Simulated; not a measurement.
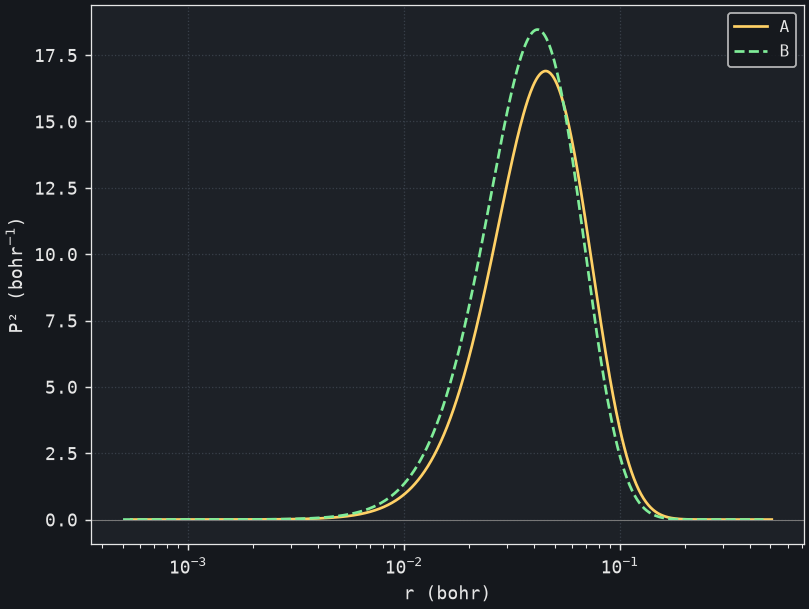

Two nuclei with the same 17 electrons, [Ne] 3s2 3p5 (high spin), were computed: Fm⁸³⁺; U⁷⁵⁺. The calculation used the in-house radial solver at this level: non-relativistic Kohn-Sham, TPSS, spin-polarised, spherical densities, point nucleus.

The plot shows P² of the 2p up orbital in both runs.

Q: Which curve belongs to which run?

Answer: A is U⁷⁵⁺ (⟨r⟩ = 0.0574 bohr, eigenvalue −23.17 keV); B is Fm⁸³⁺ (⟨r⟩ = 0.0526 bohr, eigenvalue −27.88 keV). The larger nuclear charge pulls the orbital in.

Time and hardware: of two timed runs behind this, the shorter took 0.13 s of wall time and the longer 0.15 s, on one thread (processor not recorded).
